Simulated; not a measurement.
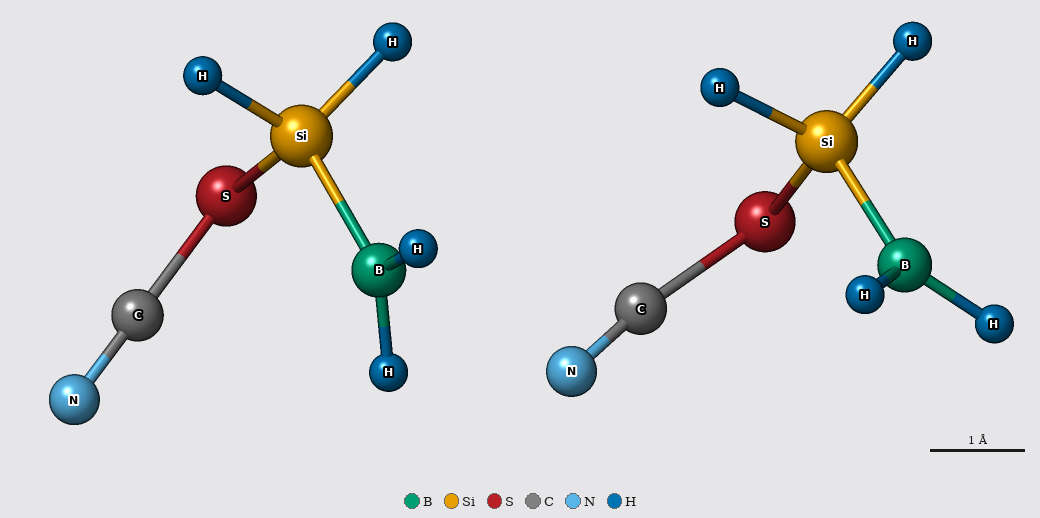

Two geometries of CH₄BNSSi, drawn at one scale. One is the start of a relaxation, the other its converged end. Style: ball-and-stick. Shown at a tilt.

Computed with UKS PBE0-D4/STO-3G. Settings: collinear spin; force threshold 0.02 eV/Å; at most 40 steps.

Q: Which one is relaxed?

A: The left one is the relaxed one. The run prepares the start of a later molecular dynamics calculation, from a guessed geometry. After 24 accepted moves (31 points after the start) the energy has fallen by 77.9 kJ/mol. The largest force component goes from 12 to 0.012 eV/Å. The line search rejected the trial steps at points 7, 10, 14, 19, 21, 23, 30 of the run, counted from 0. The forces were under the threshold at step 18 (counted from 0), but the run went on from there. The largest move after the best rigid fit is that of an H atom, 1.06 Å. Largest moves by element: H 1.06 Å, N 0.46 Å, S 0.34 Å, C 0.23 Å, B 0.12 Å, Si 0.11 Å. Among the contacts that change: C–S 1.808 → 1.709 Å, B–Si 1.873 → 1.958 Å, C–N 1.123 → 1.196 Å, H–Si 1.504 → 1.448 Å. Among the angles between lasting bonds that change: S–Si–H 109.4° → 104.2°, B–Si–S 109.3° → 114.0°, S–C–N 173.5° → 178.0°. Among other motions, groups turn about B–Si by about 55°, S–Si by about 20°.

Limits of the set-up: STO-3G is a minimal basis, so the numbers are rough.

Timing: the PBE0-D4/STO-3G relaxation behind this (9 atoms in its input) needed 1.7 min (wall time) on one thread of Arm Neoverse V2, with a peak memory of 0.19 GiB. The command was `dft run input.yaml --threads 1 --pin off --max-ram 2048MiB --backend cpu --events-out ev --progress --plain --runs-dir out`. The host was shared, so the time is rough. The program was a development build.
